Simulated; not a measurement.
Single-point calculation, with input and output: CH3LiO

System: CH3LiO.
Method: CCSD(T)/pcseg-1, RHF.

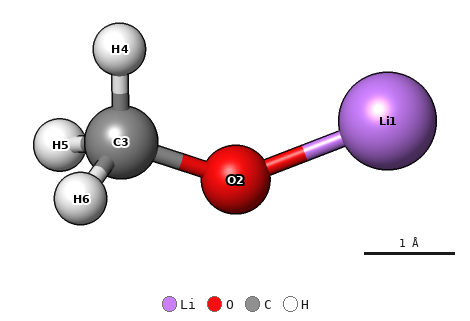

Fig. 1: The input geometry (ball-and-stick view, seen at a tilt; atoms are numbered from 1 in the order of the input). Sticks mark near contacts.

Input file:
```yaml
crystal:
  periodic: [false, false, false]
  atoms:
    - {symbol: Li, position_ang: [-0.590040, -1.615070, -0.590470]}
    - {symbol: O, position_ang: [-0.022080, 0.008540, -0.012540]}
    - {symbol: C, position_ang: [0.894720, 0.522390, 0.886050]}
    - {symbol: H, position_ang: [1.477470, -0.266180, 1.390030]}
    - {symbol: H, position_ang: [1.627450, 1.188320, 0.397870]}
    - {symbol: H, position_ang: [0.411070, 1.111870, 1.683820]}
basis:
  gaussian:
    orbitals: pcseg-1.json
    ghost_atoms: [{symbol: Li, position_ang: [-1.266850, 0.554310, -1.203520]}, {symbol: Na, position_ang: [-2.531750, -1.504190, -2.551260]}]
correlation:
  method: ccsd_t
  frozen_orbitals: {C: 1, H: 0, Li: 0, O: 1}
scf:
  omitted_lower_state_checks: [cluster_reference, increment]
```

Command:
```bash
dft run in.yaml --threads 1 --pin off --max-ram 2610MiB --events-out events.jsonl --progress --plain --runs-dir runs
```

The program's output:
```
Functional definition: HF
  name "HF"
  exchange = exact_x
  correlation = 0
these checks for a lower state are left out or cut short: cluster_reference, increment
726 factors; integrals over basis functions are off by at most 8.8e-4 eV
mean field evaluation 1: about -3313.3622 eV, gradient 4.2e1 eV
mean field evaluation 2: about -3313.3646 eV, gradient 4.2e1 eV
mean field evaluation 4: about -3316.8680 eV, gradient 2.5e0 eV
mean field evaluation 8: about -3316.8880 eV, gradient 8.2e-5 eV
mean field -3316.88804772 eV, -121.8933874861 hartree, gradient 1.3e-6 eV, S^2 0.000000; 0 other end points of the search recorded, 0 dependent functions left out
2 core orbitals not correlated: weight in the atoms' cores, before any rotation towards them, 1.000 or more for the frozen orbitals, at most 0.000 for the correlated occupied ones
reference -3316.88804772 eV, -121.8933874861 hartree; 8, 8 occupied and 61, 61 virtual orbitals, 726 factors
second order -9.54453572 eV of doubles, -0.00000000 eV of singles
cycle   1  -9.66555607 eV  change   -1.2e-1 eV  update   8.9e-2
cycle   2  -9.90872175 eV  change   -2.4e-1 eV  update   2.9e-2
cycle   3  -9.99986434 eV  change   -9.1e-2 eV  update   1.9e-2
cycle   4  -10.00221210 eV  change   -2.3e-3 eV  update   7.1e-3
cycle   5  -9.99770529 eV  change    4.5e-3 eV  update   3.9e-3
cycle   6  -9.99766333 eV  change    4.2e-5 eV  update   1.6e-3
cycle   7  -9.99777799 eV  change   -1.1e-4 eV  update   6.8e-4
cycle   8  -9.99755204 eV  change    2.3e-4 eV  update   3.2e-4
cycle   9  -9.99754246 eV  change    9.6e-6 eV  update   1.6e-4
cycle  10  -9.99769738 eV  change   -1.5e-4 eV  update   9.4e-5
cycle  11  -9.99762488 eV  change    7.2e-5 eV  update   4.3e-5
cycle  12  -9.99760855 eV  change    1.6e-5 eV  update   1.9e-5
perturbative correction -0.23247080 eV, -0.0085431444 hartree
Total energy: -3327.11812707 eV, -122.2693359683 hartree
Checks for a lower state left out: cluster_reference, increment
```

Summary:

| quantity | value |
| --- | --- |
| outcome | converged |
| total energy | −122.269336 hartree |
| SCF energy | −121.893387 hartree |
| MP2 energy | −122.244143 hartree |
| CCSD energy | −122.260793 hartree |
| correlation energy | −0.375948 hartree |
| (T) correction | −0.008543 hartree |
| basis functions | 71 |
| T1 diagnostic | 0.017 |
| SCF solution under orbital rotations | stable |
| hardware | 1 thread of Intel Xeon @ 2.70GHz, 189 GiB of memory available, shared host |
| wall time | 3.3 s |
| peak memory | 0.2 GiB |
